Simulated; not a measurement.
**Run report: GeW3Si, geometry relaxation**

GeW3Si (Pm-3m, 5 atoms in the cell), computed with DFT, PBE, plane waves, PAW.

The structure was made by a generator, so it may or may not be a known phase. The run did not end well. Figures and captions count atoms from 1; the log counts them from 0 in places.

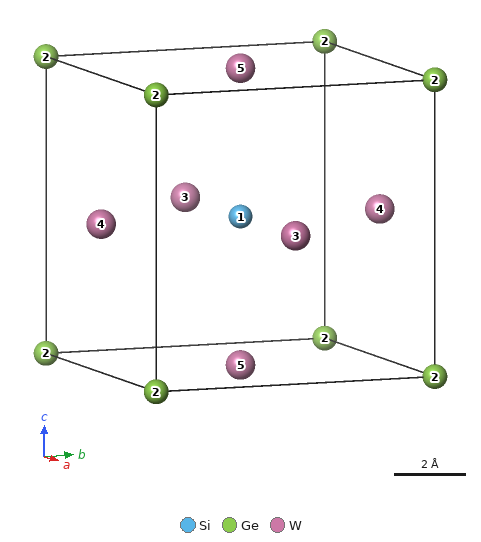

**Figure 1.** The starting structure (ball-and-stick view of the cell of the calculation, seen slightly off an axis; atoms are numbered from 1 in the order of the input).

Input:
```yaml
crystal:
  lattice:
    - [8.50131977, 0.0, 0.0]
    - [0.0, 8.50131977, 0.0]
    - [0.0, 0.0, 8.50131977]
  atoms:
    - { symbol: Si, position: [0.5, 0.5, 0.5] }
    - { symbol: Ge, position: [0.0, 0.0, 0.0] }
    - { symbol: W, position: [0.0, 0.5, 0.5] }
    - { symbol: W, position: [0.5, 0.0, 0.5] }
    - { symbol: W, position: [0.5, 0.5, 0.0] }
basis:
  ecutwfc: 420
kpoints:
  mp_grid: { grid: [8, 8, 8] }
hamiltonian:
  xc: pbe
scf:
  occupations: { method: gaussian, width: 0.1 }
  max_iter: 50
output:
  forces: true
  eigenvalues: true
  stress: true
relax:
  adjacent_minimum: "off"
  f_tol: 0.01
  max_steps: 80
  cell: { stress_tol: 0.05 }
```

Run on 1 thread of Arm Neoverse V2, 24 GiB of memory available, shared host.

Launched with:
```bash
dft run input.yaml --threads 1 --pin off --max-ram 2560MiB --backend cpu --events-out ev --progress --plain --runs-dir out
```

What the program printed:
```
The last accepted step is kept in [file] (removed where the run ends without a failure and the disk answers)
band count auto-derived: 40, from the close of a first SCF at 36 (N_el = 60.0; filled up to band 30; 36 by the electrons, moments and atoms)
Engine: dft, aarch64-unknown-linux-gnu
Pseudopotentials: kind: paw
Pseudopotential: Si, paw, valence charge 4, recommended cutoff 420 eV (normal), Si.paw
Pseudopotential: Ge, paw, valence charge 14, recommended cutoff 420 eV (normal), Ge.paw
Pseudopotential: W, paw, valence charge 14, recommended cutoff 420 eV (normal), W.paw
Functional definition: PBE
  parameter kappa = 0.804
  parameter beta = 0.06672455060314922
  exchange = pbe_x(kappa = kappa, mu = beta*pi^2/3)
  correlation = pbe_c(beta = beta)
Crystal: 5 atoms, lattice volume = 614.411 Å³
Basis set: ecut = 420 eV, 11981 PW (Γ), exchange–correlation on 120×120×120 points (8 copies of the dense FFT grid, shifted against one another)
Bands: 36, of which v1, the nominal top of the filled ones, is band 30 counted from 1 (29 counted from 0)
Symmetry: 48 space group operations
Space group: Pm-3m (ITA 221), of the structure as read, at distance tolerance 8.5e-5 Å
k-points: 35 of 512
Non-local potential: Si, projectors of the file, l = 0: 2, l = 1: 2, l = 2: 2
Non-local potential: Ge, projectors of the file, l = 0: 2, l = 1: 2, l = 2: 3, l = 3: 1
Non-local potential: W, projectors of the file, l = 0: 3, l = 1: 2, l = 2: 2, l = 3: 1
PAW form: soft (Blöchl's): semilocal exchange-correlation on the pseudo side does not see the compensation charge
PAW one-centre angular grid: Si, 110 points (default); XC on 64 Gauss nodes
PAW one-centre angular grid: Ge, 590 points (default); XC on 64 Gauss nodes
PAW one-centre angular grid: W, 590 points (default); XC on 64 Gauss nodes
Initial density: superposition of atomic densities (neutral atoms: chi_scale 0, normalization atom), corrected by the library's trained network
Initial wavefunctions: pseudopotential atomic-orbital guess
Functional: x = pbe(κ = 0.804, μ = 0.2195149727645171), c = pbe(β = 0.06672455060314922)
SCF iter   1: F=—  HF=-36046.517514 eV  |F-HF|=—  |Δ(HF+E_count)|=         —  Δρ=1.66e-2  dr2=1.31e1  ethr=1.77e-3  ⟨swp⟩=5.1  Hψ=3734  notcnv=0
preconditioner: auto → LDOS  [metal: Δε(μ)=0.000 eV  Ē_g=1.600 eV  σ=0.100 eV  W_gap=0.00  n_scr=80 (ndim 8)  ℏωp=7.6 eV  f_vac=0.383  D(μ)=111.41/eV (n_scr^D=1934)  β→1.0]
SCF iter   2: F=—  HF=-36054.919436 eV  |F-HF|=—  |Δ(HF+E_count)|=    8.40e0  Δρ=5.07e-2  dr2=8.63e1  ethr=1.77e-3  ⟨swp⟩=4.0  Hψ=2472  notcnv=0  recentre
SCF iter   3: F=—  HF=-36045.687162 eV  |F-HF|=—  |Δ(HF+E_count)|=    9.23e0  Δρ=2.39e-2  dr2=9.97e0  ethr=1.77e-3  ⟨swp⟩=2.5  Hψ=2401  notcnv=0
SCF iter   4: F=—  HF=-36045.585303 eV  |F-HF|=—  |Δ(HF+E_count)|=   1.02e-1  Δρ=1.77e-2  dr2=1.35e1  ethr=1.77e-3  ⟨swp⟩=2.8  Hψ=2062  notcnv=0
SCF iter   5: F=—  HF=-36045.456902 eV  |F-HF|=—  |Δ(HF+E_count)|=   1.28e-1  Δρ=8.34e-3  dr2=6.79e-1  ethr=1.77e-3  ⟨swp⟩=2.3  Hψ=1507  notcnv=2
SCF iter   6: F=—  HF=-36045.579345 eV  |F-HF|=—  |Δ(HF+E_count)|=   1.22e-1  Δρ=1.22e-2  dr2=6.43e0  ethr=1.13e-3  ⟨swp⟩=2.1  Hψ=1995  notcnv=0  recentre
SCF iter   7: F=—  HF=-36045.443886 eV  |F-HF|=—  |Δ(HF+E_count)|=   1.35e-1  Δρ=7.28e-3  dr2=2.10e0  ethr=1.13e-3  ⟨swp⟩=2.9  Hψ=3214  notcnv=0
SCF iter   8: F=—  HF=-36045.490520 eV  |F-HF|=—  |Δ(HF+E_count)|=   4.66e-2  Δρ=1.37e-2  dr2=7.79e0  ethr=1.13e-3  ⟨swp⟩=1.8  Hψ=1330  notcnv=0  recentre
SCF iter   9: F=—  HF=-36045.421005 eV  |F-HF|=—  |Δ(HF+E_count)|=   6.95e-2  Δρ=8.14e-4  dr2=2.30e-2  ethr=1.13e-3  ⟨swp⟩=2.0  Hψ=1348  notcnv=0
SCF iter  10: F=—  HF=-36045.425998 eV  |F-HF|=—  |Δ(HF+E_count)|=   4.99e-3  Δρ=1.95e-3  dr2=1.48e-1  ethr=3.83e-5  ⟨swp⟩=2.4  Hψ=1884  notcnv=0
SCF iter  11: F=—  HF=-36045.424527 eV  |F-HF|=—  |Δ(HF+E_count)|=   1.47e-3  Δρ=2.68e-4  dr2=1.05e-3  ethr=3.83e-5  ⟨swp⟩=2.0  Hψ=1457  notcnv=0
SCF iter  12: F=—  HF=-36045.425116 eV  |F-HF|=—  |Δ(HF+E_count)|=   5.88e-4  Δρ=1.25e-3  dr2=6.63e-2  ethr=1.75e-6  ⟨swp⟩=3.5  Hψ=2239  notcnv=0
SCF iter  13: F=—  HF=-36045.424573 eV  |F-HF|=—  |Δ(HF+E_count)|=   5.43e-4  Δρ=1.48e-4  dr2=8.40e-4  ethr=1.75e-6  ⟨swp⟩=2.9  Hψ=1937  notcnv=0
SCF iter  14: F=—  HF=-36045.424602 eV  |F-HF|=—  |Δ(HF+E_count)|=   2.95e-5  Δρ=6.71e-5  dr2=8.20e-5  ethr=1.40e-6  ⟨swp⟩=1.0  Hψ=1260  notcnv=0
SCF iter  15: F=—  HF=-36045.424521 eV  |F-HF|=—  |Δ(HF+E_count)|=   8.17e-5  Δρ=7.54e-5  dr2=1.11e-4  ethr=1.37e-7  ⟨swp⟩=2.6  Hψ=2059  notcnv=0
SCF iter  16: F=—  HF=-36045.424519 eV  |F-HF|=—  |Δ(HF+E_count)|=   1.22e-6  Δρ=2.79e-5  dr2=2.78e-5  ethr=1.37e-7  ⟨swp⟩=1.0  Hψ=1260  notcnv=0
SCF iter  17: F=—  HF=-36045.424520 eV  |F-HF|=—  |Δ(HF+E_count)|=   4.17e-7  Δρ=1.56e-5  dr2=5.19e-6  ethr=4.63e-8  ⟨swp⟩=1.9  Hψ=1327  notcnv=0
SCF iter  18: F=—  HF=-36045.424520 eV  |F-HF|=—  |Δ(HF+E_count)|=   1.95e-7  Δρ=7.61e-6  dr2=4.26e-7  ethr=8.65e-9  ⟨swp⟩=1.5  Hψ=1292  notcnv=0
SCF iter  19: F=—  HF=-36045.424520 eV  |F-HF|=—  |Δ(HF+E_count)|=   5.40e-8  Δρ=7.88e-6  dr2=1.15e-6  ethr=7.10e-10  ⟨swp⟩=2.7  Hψ=1852  notcnv=0
SCF iter  20: F=—  HF=-36045.424520 eV  |F-HF|=—  |Δ(HF+E_count)|=   1.62e-8  Δρ=2.72e-6  dr2=2.68e-7  ethr=7.10e-10  ⟨swp⟩=1.6  Hψ=1283  notcnv=0
SCF iter  21: F=—  HF=-36045.424545 eV  |F-HF|=—  |Δ(HF+E_count)|=   2.53e-5  Δρ=3.22e-5  dr2=1.58e-5  ethr=1.67e-10  ⟨swp⟩=4.3  Hψ=4666  notcnv=0  recentre
SCF iter  22: F=—  HF=-36045.424545 eV  |F-HF|=—  |Δ(HF+E_count)|=   2.12e-8  Δρ=3.08e-5  dr2=1.49e-5  ethr=4.46e-10  ⟨swp⟩=1.0  Hψ=1260  notcnv=0
SCF iter  23: F=—  HF=-36045.424545 eV  |F-HF|=—  |Δ(HF+E_count)|=   1.76e-7  Δρ=2.03e-5  dr2=6.40e-6  ethr=4.46e-10  ⟨swp⟩=2.2  Hψ=1641  notcnv=0
SCF iter  24: F=—  HF=-36045.424545 eV  |F-HF|=—  |Δ(HF+E_count)|=   1.10e-7  Δρ=2.64e-5  dr2=9.67e-6  ethr=4.46e-10  ⟨swp⟩=1.9  Hψ=1318  notcnv=0
SCF iter  25: F=—  HF=-36045.424545 eV  |F-HF|=—  |Δ(HF+E_count)|=   4.99e-8  Δρ=2.98e-5  dr2=1.19e-5  ethr=4.46e-10  ⟨swp⟩=1.1  Hψ=1266  notcnv=0
SCF iter  26: F=—  HF=-36045.424545 eV  |F-HF|=—  |Δ(HF+E_count)|=   3.51e-8  Δρ=3.24e-5  dr2=1.40e-5  ethr=4.46e-10  ⟨swp⟩=1.0  Hψ=1260  notcnv=0
SCF iter  27: F=—  HF=-36045.424545 eV  |F-HF|=—  |Δ(HF+E_count)|=   2.63e-8  Δρ=3.06e-5  dr2=1.33e-5  ethr=4.46e-10  ⟨swp⟩=1.0  Hψ=1260  notcnv=0
SCF iter  28: F=—  HF=-36045.424545 eV  |F-HF|=—  |Δ(HF+E_count)|=   5.07e-8  Δρ=3.29e-5  dr2=1.52e-5  ethr=4.46e-10  ⟨swp⟩=1.0  Hψ=1260  notcnv=0
SCF iter  29: F=—  HF=-36045.424545 eV  |F-HF|=—  |Δ(HF+E_count)|=   1.74e-8  Δρ=3.28e-5  dr2=1.55e-5  ethr=4.46e-10  ⟨swp⟩=1.0  Hψ=1260  notcnv=0
SCF iter  30: F=—  HF=-36045.424545 eV  |F-HF|=—  |Δ(HF+E_count)|=   4.41e-7  Δρ=6.62e-6  dr2=6.88e-7  ethr=4.46e-10  ⟨swp⟩=3.9  Hψ=3241  notcnv=0
SCF iter  31: F=—  HF=-36045.424545 eV  |F-HF|=—  |Δ(HF+E_count)|=   6.01e-9  Δρ=5.85e-6  dr2=3.39e-7  ethr=4.46e-10  ⟨swp⟩=1.0  Hψ=1260  notcnv=0
SCF iter  32: F=—  HF=-36045.424545 eV  |F-HF|=—  |Δ(HF+E_count)|=   1.40e-7  Δρ=3.17e-6  dr2=1.05e-7  ethr=4.46e-10  ⟨swp⟩=2.1  Hψ=1478  notcnv=0
SCF iter  33: F=—  HF=-36045.424545 eV  |F-HF|=—  |Δ(HF+E_count)|=   1.12e-7  Δρ=8.23e-6  dr2=7.87e-7  ethr=1.67e-10  ⟨swp⟩=5.3  Hψ=4882  notcnv=0  recentre
SCF iter  34: F=-36045.424545 eV  HF=-36045.424545 eV  |F-HF|=5.57e-8  |Δ(HF+E_count)|=   1.87e-8  Δρ=3.47e-6  dr2=7.71e-8  ethr=1.67e-10  ⟨swp⟩=4.1  Hψ=4978  notcnv=0
```

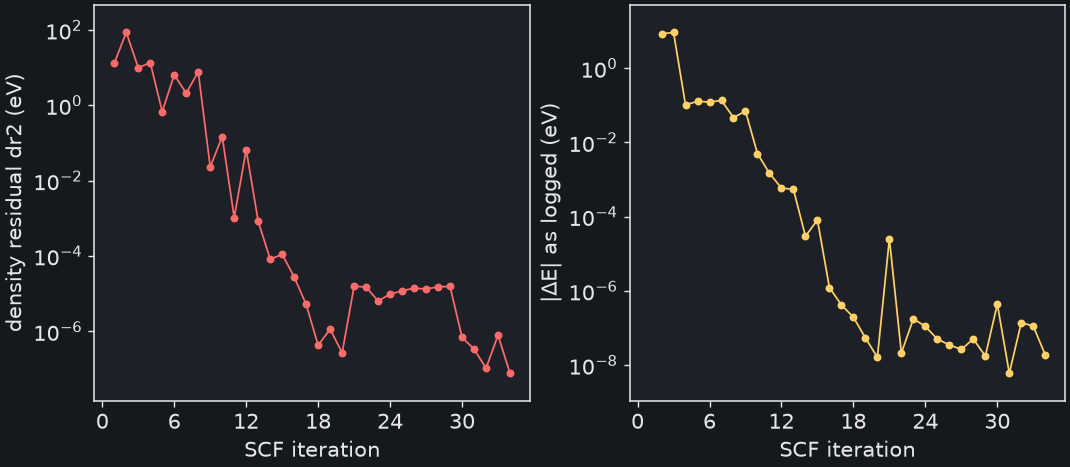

**Figure 2.** Convergence of the self-consistent field: density residual dr2 and size of the energy change against the SCF iteration. The run ended after 34 iterations.

```
SCF 1, on 36 bands, converged in 34 iterations: F = -36045.424545 eV; the run's SCF on all bands comes behind
  greatest PAW one-centre occupation: 1.000 electrons in one spin orbital (limit 2), on the W atom at site 4 (counted from 0), in its partial waves of l = 0
Bands: 40, of which v1, the nominal top of the filled ones, is band 30 counted from 1 (29 counted from 0)
Initial density: handed on by an earlier stage of this run
```

Outcome:

| quantity | value |
| --- | --- |
| outcome | stopped at the time limit |
| space group (tolerance 0.01 Å) | Pm-3m (221) |
| wall time | 1.9 min |
| peak memory | 1.1 GiB |

Diagnosis:

A setting was made wrong on purpose: a lattice typed in bohr (`crystal.lattice`). Numbers in bohr are read as ångström, so the cell is 1.89 times too large and the atoms hardly bond. The run was cut off by its time limit, so the output is incomplete.
